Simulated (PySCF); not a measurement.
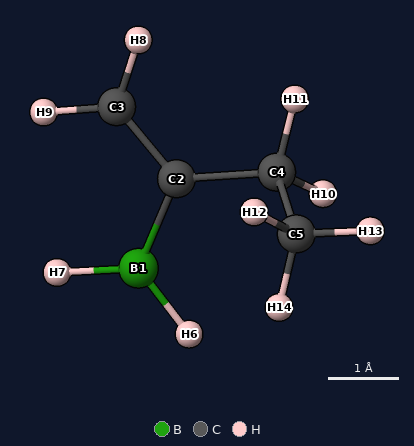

The structure (ball-and-stick view, seen at a tilt; atoms are numbered from 1 in the order of the input). Bond lengths as drawn: B–C 1.55 Å, B–H 1.21 Å, C–C 1.35 to 1.53 Å and C–H 1.09 to 1.10 Å.

# C₄H₉B: one change and its effect

System: C₄H₉B, SMILES BC(=C)CC.
Method of run A: TDDFT PBE0/def2-SVP, vertical, gas phase, core orbitals frozen in the response (PySCF 2.14.0).

The geometry comes from this level: PBE0-D3(BJ)/def2-SVP. Text and figures count atoms from 1; the logs count them from 0 in places.

## The input, run A
```
{"job": {"kind": "uv", "xc": "PBE0", "basis": "def2-SVP"}, "charge": 0, "multiplicity": 1}
B      0.575320     1.660828    -0.262488
C      0.624832     0.176015     0.169693
C      1.429721    -0.147261     1.204186
C     -0.195617    -0.872686    -0.540446
C     -1.687749    -0.731838    -0.256433
H     -0.078743     2.015762    -1.218937
H      1.213398     2.485488     0.352248
H      1.543749    -1.180207     1.558343
H      2.009638     0.617746     1.729611
H     -0.028482    -0.782552    -1.626990
H      0.145070    -1.882471    -0.254755
H     -1.900725    -0.871410     0.814885
H     -2.274440    -1.473071    -0.819894
H     -2.052644     0.268475    -0.539599
```

The first line tells a small driver script what to run in PySCF; the rest is the geometry in Å.

Command:
```bash
OMP_NUM_THREADS=1 python <driver script> task.json out
```

Hardware: 1 CPU thread, shared host.

## Output (run A)
```
coarse grid: 11016 points
cycle   1  E = -182.2209904166  dE =  1.587e-01  |g| = 3.099e-01  |ddm| = 3.555e+00
cycle   2  E = -182.2141063594  dE =  6.884e-03  |g| = 3.598e-01  |ddm| = 7.801e-01
cycle   3  E = -182.2494824935  dE = -3.538e-02  |g| = 7.370e-02  |ddm| = 4.498e-01
cycle   4  E = -182.2506576356  dE = -1.175e-03  |g| = 3.073e-02  |ddm| = 8.712e-02
cycle   5  E = -182.2509108194  dE = -2.532e-04  |g| = 5.721e-03  |ddm| = 3.260e-02
cycle   6  E = -182.2509216249  dE = -1.081e-05  |g| = 1.030e-03  |ddm| = 8.305e-03
cycle   7  E = -182.2509219133  dE = -2.884e-07  |g| = 2.518e-04  |ddm| = 1.334e-03
final grid: 104392 points
cycle   8  E = -182.2803712402  dE = -2.383e-05  |g| = 6.514e-03  |ddm| = 2.183e-02
cycle   9  E = -182.2803686859  dE =  2.554e-06  |g| = 7.267e-03  |ddm| = 1.473e-02
cycle  10  E = -182.2803834468  dE = -1.476e-05  |g| = 5.765e-04  |ddm| = 7.947e-03
cycle  11  E = -182.2803835242  dE = -7.738e-08  |g| = 2.123e-04  |ddm| = 6.984e-04
cycle  12  E = -182.2803835350  dE = -1.082e-08  |g| = 6.845e-05  |ddm| = 2.457e-04
cycle  13  E = -182.2803835365  dE = -1.462e-09  |g| = 1.077e-05  |ddm| = 9.052e-05
cycle  14  E = -182.2803835365  dE = -3.132e-11  |g| = 3.347e-06  |ddm| = 1.489e-05
converged SCF energy = -182.2803835365

Static polarisability (au): isotropic 58.319, principal 40.675 62.321 71.960

Singlet excitations
state   eV       nm        f      main configurations
  1   5.1740    239.6   0.00149   H-1->L 0.96
  2   5.3294    232.6   0.00062   H-2->L 0.96
  3   5.5143    224.8   0.18392   H->L 0.95
  4   6.3043    196.7   0.00408   H-3->L 0.94
  5   7.1818    172.6   0.00513   H-4->L 0.89
  6   7.5287    164.7   0.02232   H-5->L 0.87
  7   8.1834    151.5   0.01326   H-1->L+1 0.81
  8   8.2936    149.5   0.23562   H->L+1 0.79
  9   8.4845    146.1   0.01688   H-6->L 0.65, H-1->L+1 0.09
 10   8.6962    142.6   0.00211   H-2->L+1 0.77, H-6->L 0.12

Triplet excitations (Tamm-Dancoff, eV): 3.3133 4.6323 4.7731 6.1137
```

For run B the input was changed thus:
```diff
-"basis": "def2-SVP"
+"basis": "def2-TZVPD"
```

What does this change do to the results?

The total energy of run B is 121.8 kcal/mol lower, which measures the change of settings and not a stability. The LUMO goes from −1.89 to −1.98 eV. The lowest excitation goes from 5.17 to 5.12 eV. The strongest computed line goes from 8.29 to 5.39 eV (the strongest in each run, whichever transition that is). The number of SCF iterations is the same. The basis functions go from 115 to 266.

## Output (run B)
```
coarse grid: 11016 points
cycle   1  E = -182.4487899535  dE =  1.856e-01  |g| = 3.581e-01  |ddm| = 4.032e+00
cycle   2  E = -182.4368836649  dE =  1.191e-02  |g| = 4.208e-01  |ddm| = 1.694e+00
cycle   3  E = -182.4839794036  dE = -4.710e-02  |g| = 8.204e-02  |ddm| = 6.070e-01
cycle   4  E = -182.4852887898  dE = -1.309e-03  |g| = 3.913e-02  |ddm| = 9.342e-02
cycle   5  E = -182.4856708423  dE = -3.821e-04  |g| = 7.460e-03  |ddm| = 4.607e-02
cycle   6  E = -182.4856881534  dE = -1.731e-05  |g| = 1.406e-03  |ddm| = 1.597e-02
cycle   7  E = -182.4856886541  dE = -5.006e-07  |g| = 3.866e-04  |ddm| = 3.042e-03
final grid: 104392 points
cycle   8  E = -182.4744116226  dE = -5.751e-05  |g| = 6.901e-03  |ddm| = 3.052e-01
cycle   9  E = -182.4744084917  dE =  3.131e-06  |g| = 7.621e-03  |ddm| = 2.518e-02
cycle  10  E = -182.4744238340  dE = -1.534e-05  |g| = 6.926e-04  |ddm| = 9.968e-03
cycle  11  E = -182.4744239343  dE = -1.003e-07  |g| = 3.081e-04  |ddm| = 1.235e-03
cycle  12  E = -182.4744239539  dE = -1.966e-08  |g| = 1.179e-04  |ddm| = 4.247e-04
cycle  13  E = -182.4744239579  dE = -3.983e-09  |g| = 1.824e-05  |ddm| = 1.990e-04
cycle  14  E = -182.4744239580  dE = -9.027e-11  |g| = 5.149e-06  |ddm| = 4.663e-05
converged SCF energy = -182.4744239580

Static polarisability (au): isotropic 67.475, principal 52.664 70.611 79.149

Singlet excitations
state   eV       nm        f      main configurations
  1   5.1207    242.1   0.00241   H-1->L 0.96
  2   5.3185    233.1   0.00288   H-2->L 0.95
  3   5.3855    230.2   0.17853   H->L 0.95
  4   6.2476    198.5   0.00335   H-3->L 0.94
  5   7.1388    173.7   0.00529   H-4->L 0.82
  6   7.1827    172.6   0.06261   H->L+1 0.86
  7   7.4540    166.3   0.02602   H-5->L 0.81
  8   7.7603    159.8   0.14723   H->L+2 0.78
  9   7.8529    157.9   0.01694   H-1->L+2 0.46, H-1->L+1 0.41
 10   7.9158    156.6   0.00205   H->L+4 0.46, H->L+3 0.41

Triplet excitations (Tamm-Dancoff, eV): 3.3083 4.5865 4.7586 6.0558
```

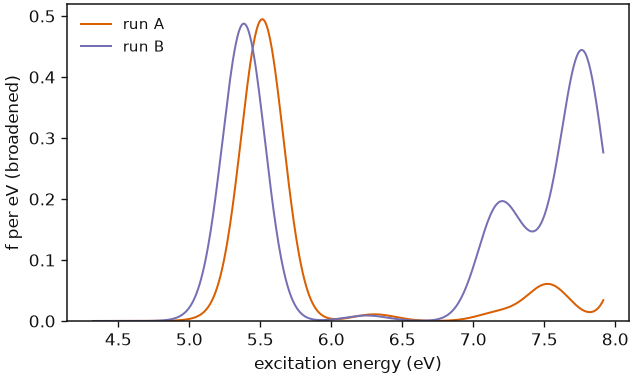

Absorption of the two runs from their computed states, each broadened by a Gaussian of 0.35 eV full width; the range ends where the shorter list of states ends.

## The two runs side by side

| quantity | run A | run B |
| --- | --- | --- |
| outcome | converged | converged |
| total energy (hartree) | −182.280384 | −182.474424 |
| HOMO (eV) | −7.89 | −7.92 |
| LUMO (eV) | −1.89 | −1.98 |
| dipole moment (D) | 1.20 | 1.20 |
| lowest excitation (eV) | 5.17 | 5.12 |
| SCF iterations | 14 | 14 |
| strongest computed line (eV) | 8.29 | 5.39 |
| basis functions | 115 | 266 |
| wall time (shared host) | 8.4 s | 29 s |

Hardware used for the timed runs behind this: one thread of Arm Neoverse V2. The machines were shared with other jobs.
